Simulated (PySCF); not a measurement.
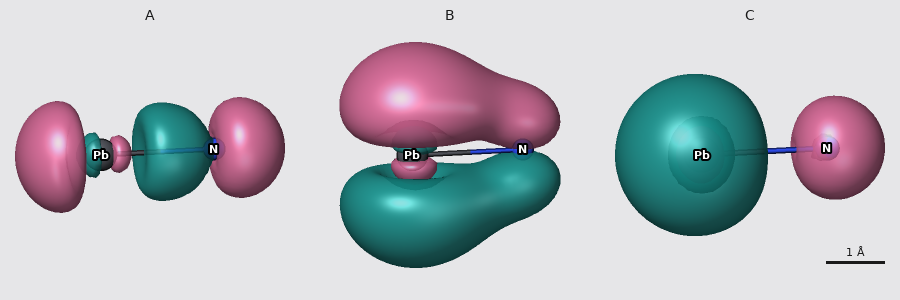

Figure. PbN (charge +1, triplet). Three frontier β-spin orbitals, each drawn at the value that holds 80 % of its norm (teal and pink are the two phases), in no order; of a degenerate pair one member is drawn.

Core potentials replace the inner electrons of Pb.

Theory: PBE0/def2-SVP, non-relativistic Hamiltonian with scalar-relativistic core potentials where named, at a bond length of 2.249 Å in PySCF.

**Name the orbitals and rank them from lowest to highest energy.**

Orbital C: σ, occupied in this spin, −19.50 eV; mainly on Pb (75 %).
Orbital A: σ, occupied in this spin, −12.47 eV; shared between the atoms (Pb 35 %, N 65 %).
Orbital B: π, empty in this spin, −9.65 eV; mainly on Pb (80 %).
